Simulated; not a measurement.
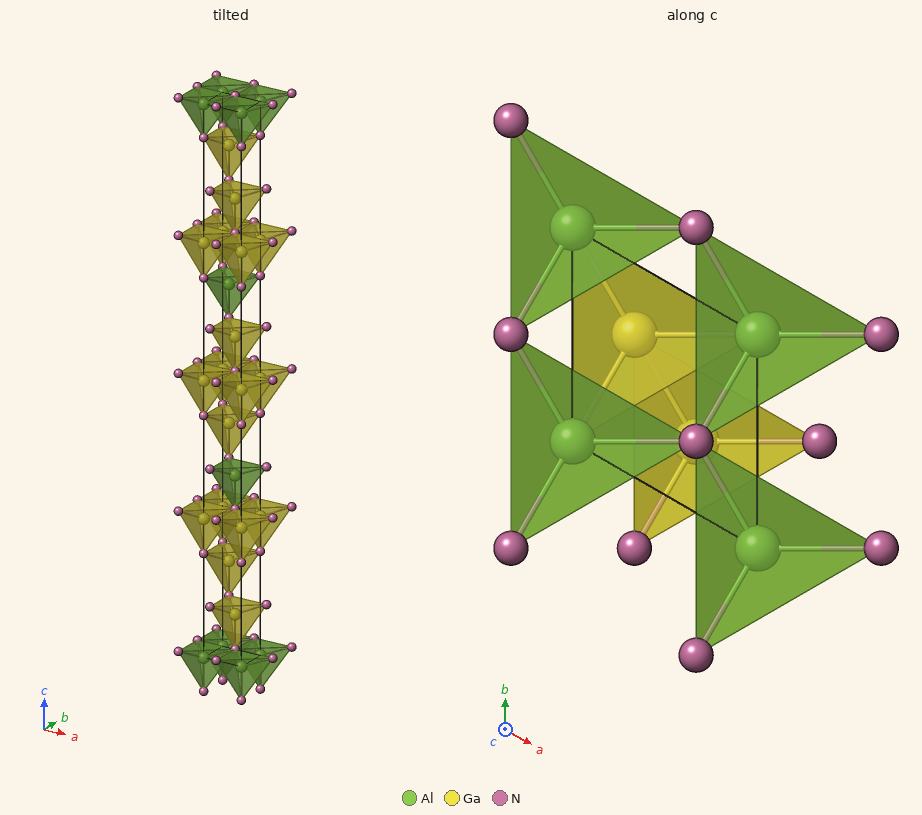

View slightly off an axis and along the c axis, drawn as a polyhedral model. The wireframe shows the conventional unit cell. Some atoms of the next cells are drawn as well.

AlGa3N4, space group R3m (No. 160), a = 3.16 Å, b = 3.16 Å, c = 30.95 Å, α = 90.00°, β = 90.00°, γ = 120.00°.

Results below were computed with difference of finished runs, DFT, r2SCAN, plane waves, PAW; the settings were a basis cut at 500 eV.

**Classify it as metallic or gapped, with the value.**

A semiconductor at this level, with a gap of 2.62 eV.

The structure comes from a structure type filled with these elements by a generator (whether the compound takes this form wasn't checked). Earlier steps of the study may have refined or changed the cell and positions. A calculation with the program used it as input.
